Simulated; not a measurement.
# C$_{2}$H$_{9}$NSi$_{2}$ (SMILES NC1[SiH2]C[SiH2]1): what the fields show

```yaml
atoms:
  - { symbol: N, position_ang: [-0.4260, 2.1472, -0.1762] }
  - { symbol: C, position_ang: [-0.5667, 0.7231, 0.1411] }
  - { symbol: Si, position_ang: [0.8132, -0.1940, 1.1171] }
  - { symbol: C, position_ang: [0.5168, -1.7612, 0.0677] }
  - { symbol: Si, position_ang: [-0.2897, -0.6060, -1.2209] }
  - { symbol: H, position_ang: [-1.1952, 2.4509, -0.7823] }
  - { symbol: H, position_ang: [-0.5043, 2.7082, 0.6785] }
  - { symbol: H, position_ang: [-1.5249, 0.4414, 0.6428] }
  - { symbol: H, position_ang: [0.6251, -0.3102, 2.6046] }
  - { symbol: H, position_ang: [2.1597, 0.4051, 0.8453] }
  - { symbol: H, position_ang: [1.3961, -2.3354, -0.2459] }
  - { symbol: H, position_ang: [-0.2056, -2.4497, 0.5298] }
  - { symbol: H, position_ang: [0.7038, -0.1388, -2.2409] }
  - { symbol: H, position_ang: [-1.5152, -1.1099, -1.9321] }
```

The calculation used an electronic-structure code, RKS PBE-D4/def2-mTZVP.

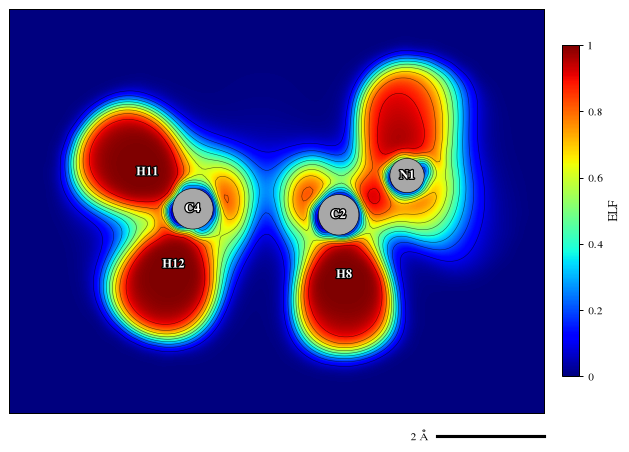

Figure 1. Electron localisation function on the plane of atoms H11, C4 and H12. Grey discs cover the atomic cores.

Q: Interpret the plot.

A: The section cuts through N, C and H sites.
C–N (1.47 Å): the ELF peaks at about 0.90 between the atoms; a shared electron pair.
C–H (1.10 Å): the ELF climbs to about 1 towards the hydrogen, as it does in any bond to H (a covalent bond by its length).
The ELF also peaks beside N1, away from the bonds: lone-pair regions.

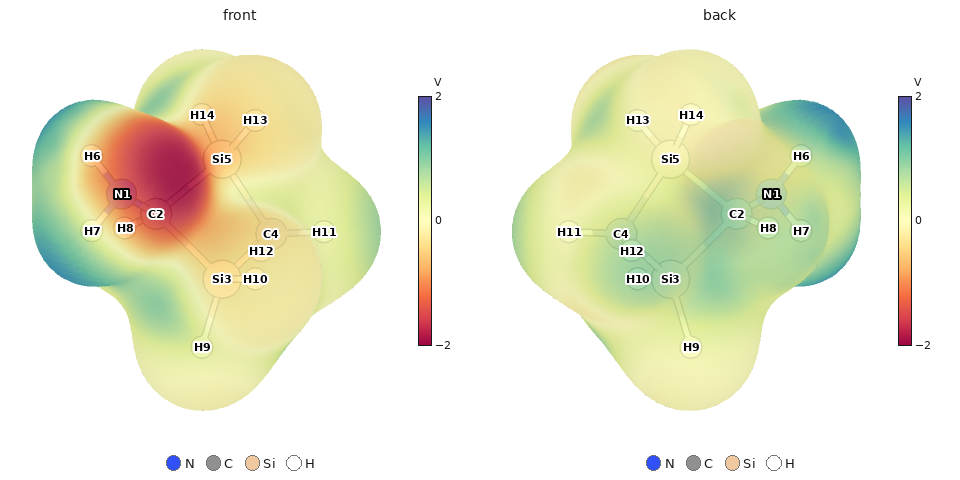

Figure 2. The electrostatic potential painted on the density surface at 0.002 e/bohr³, seen from the front and from behind; red is negative and blue positive.

Q: Describe the electrostatic potential map.

A: The most negative region (about −1.9 V) lies over N1, the most positive (about +1.5 V) over H6 and H7. N1 is a likely acceptor of a hydrogen bond.

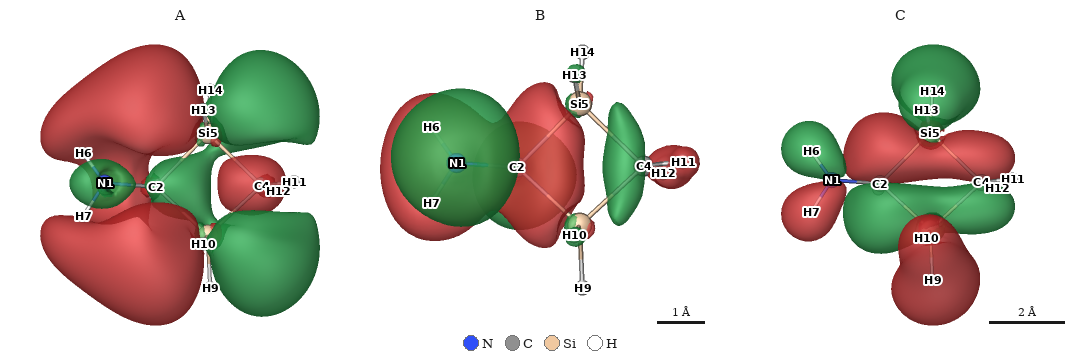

Figure 3. Three frontier orbitals at ±0.05 Å⁻³ᐟ² (green and red are the two phases), in no order.

Q: Order the three orbitals by energy and name them.

A: C is the HOMO−1 (−6.47 eV). By Hirshfeld shares it lies mainly on C2 (about 30 %), Si3 (about 15 %), Si5 (about 15 %), H9 (about 10 %), H14 (about 10 %) and C4 (about 5 %). B is the HOMO (−5.29 eV). By Hirshfeld shares it lies mainly on N1 (about 65 %), C2 (about 10 %) and H8 (about 5 %). A is the LUMO (−0.96 eV). By Hirshfeld shares it lies mainly on Si3 (about 25 %), Si5 (about 25 %), C2 (about 10 %) and C4 (about 5 %).

Q: What is the HOMO–LUMO gap?

A: 4.33 eV between the orbital energies.

Run time: the PBE-D4/def2-mTZVP relaxation behind this (14 atoms in its input) needed 26 s (wall time) on 2 threads of Intel Xeon Platinum 8259CL (Skylake/Cascade Lake), with a peak memory of 0.2 GiB. Command: `dft run input.yaml --threads 2 --pin off --max-ram 3072MiB --backend cpu --events-out ev --progress --plain --runs-dir out`. The host was shared, so the time is rough. The program was a development build.
